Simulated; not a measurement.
# Band structure of SnSe₂

A single layer of SnSe₂ with a hexagonal cell, 3.2 Å from its lowest to its highest nuclei, with a = 3.829 Å in the plane. The plot shows bands computed with PBE (a plane-wave cutoff of 420 eV and 6 × 6 × 1 k-points). Dots are the computed points. Zero is the top of the valence band.

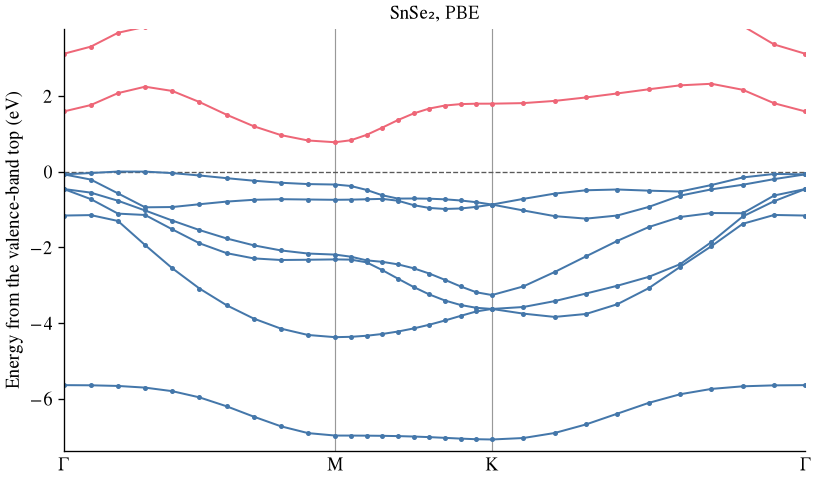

## Exercises

1. Where on the path is the highest filled state?
2. Where is the bottom of the conduction band?
3. Is the gap on this path direct, and how large is it?

## Answers

1. Between Γ and M (about 20 % of the way from Γ).
2. At M.
3. Indirect, 0.77 eV; the smallest vertical gap is 1.12 eV.

Spin–orbit coupling is left out.

Measured cost: 16 s on 1 × NVIDIA H100 80GB HBM3 (shared by up to 6 runs) with 3 threads of AMD EPYC 7R13 (Zen 3), shared host (SCF and bands, PBE, SnSe2, 3 atoms, k-mesh 6×6×1, cutoff 420 eV).
